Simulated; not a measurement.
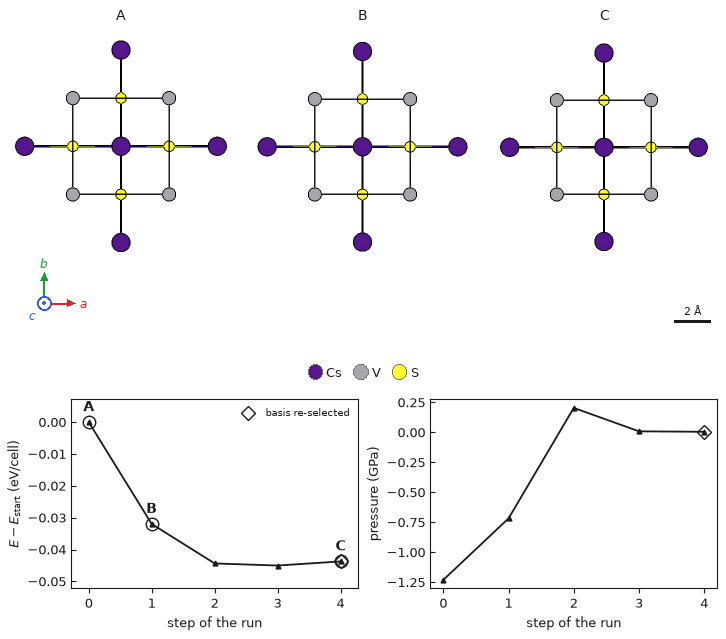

Frames of a relaxation of crystalline CsVS3 (built on the cubic perovskite type), marked on the history of the run. A ball-and-stick model of the cell of the calculation, seen along the c axis.

Case: cubic perovskite type (Pm-3m, No. 221).

Method: DFT r2SCAN, scalar-relativistic, plane waves, PAW. (plane-wave cutoff 500 eV; k-point mesh 8 × 8 × 8; occupations gaussian; smearing width 0.1 eV; collinear spin; cell and atoms relaxed; force threshold 0.01 eV/Å; at most 80 steps)

### Describe the path.

The energy falls by 43.7 meV per cell of the calculation in 3 accepted moves (4 points after the start). All forces vanish by symmetry, so only the cell relaxes. Pressure: −1.23 GPa at the start and 0.01 GPa at the end. At 1 point the geometry stayed and the basis and grid were re-selected for the new cell (energy shift of 1.3 meV per cell of the calculation at most each time). The atoms keep their places relative to the cell (all moves are under 0.005 Å). The volume changes by −6.3 %, with a = b = c 5.503 → 5.385 Å (−2.1 %). Near-neighbour distances that change, for instance: Cs–S 2.751 → 2.693 Å. The space group stays Pm-3m (No. 221). Energy changes below include the shifts from bases selected anew. From step 0 to 1: volume −3.0 %, energy −32.0 meV per cell of the calculation. From step 1 to 4: volume −3.3 %, energy −11.8 meV per cell of the calculation.

| step | E − E(0), meV/atom | pressure, GPa | volume, Å³/atom | note |
| --- | --- | --- | --- | --- |
| 0 | 0.00 | -1.23 | 33.320 |  |
| 1 | -6.39 | -0.72 | 32.305 |  |
| 2 | -8.87 | 0.20 | 30.986 |  |
| 3 | -9.00 | 0.01 | 31.237 |  |
| 4 | -8.74 | 0.01 | 31.237 | same geometry, new basis |

Cost: the r2SCAN cell relaxation behind this (5 atoms in its input) took 5.2 min on one thread of Arm Neoverse V2, with a peak memory of 1 GiB. The command was `dft run input.yaml --threads 1 --pin off --max-ram 2560MiB --backend cpu --events-out ev --progress --plain --runs-dir out`. The host was shared with other jobs. The program was a development build.
